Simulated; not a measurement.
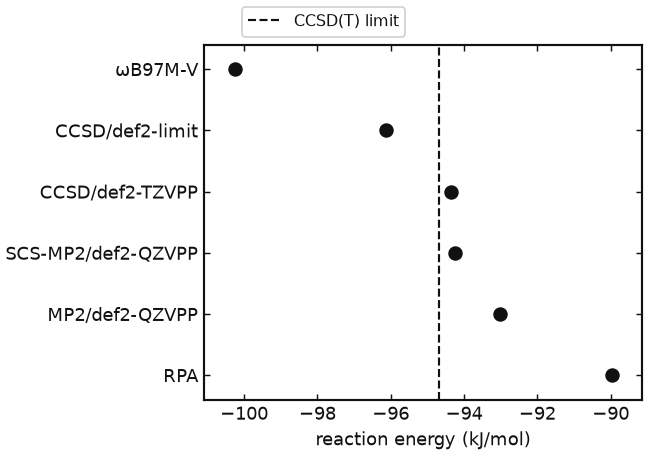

Electronic reaction energy of C₂H₆Cl₂GaN (C[N](C)[Ga]([Cl])[Cl]) + CH₅BS (BSC) → CH₃Cl₂GaS (C[S][Ga]([Cl])[Cl]) + C₂H₈BN (BN(C)C) (SMILES in brackets) at several levels (functionals in def2-TZVPP unless a basis is named), isolated molecules at PBE0-D4 triple-zeta geometries, minima by their frequencies, no zero-point or thermal terms. The line is frozen-core CCSD(T) at the basis limit (MP2 extrapolated from triple and quadruple zeta, plus CCSD(T) less MP2 in a smaller set). RPA holds a correlation term that converges slowly with the basis, so part of the distance to the limit is basis error. The distance of CCSD/def2-TZVPP, SCS-MP2/def2-QZVPP and MP2/def2-QZVPP to the limit includes basis error.

### What do zero-point energy and temperature add?

Zero-point change 5.3 kJ/mol; at 298.15 K and 1 bar the CCSD(T) limit plus thermal terms gives an enthalpy of reaction of −90.2 and a free energy of −89.8 kJ/mol (harmonic PBE0-D4 modes, ideal gas).

### Give the values.

```tsv
level	kJ/mol	less CCSD(T) limit
ωB97M-V	−100.3	−5.6
CCSD/def2-limit	−96.1	−1.4
CCSD/def2-TZVPP	−94.4	0.3
SCS-MP2/def2-QZVPP	−94.2	0.4
MP2/def2-QZVPP	−93.0	1.7
RPA	−90.0	4.7
CCSD(T) limit	−94.7	0.0
```

Caveats: no scalar relativity up to krypton; outer-core shells are correlated without core-valence functions, which makes the correlated values less sure; one conformer of each flexible molecule.
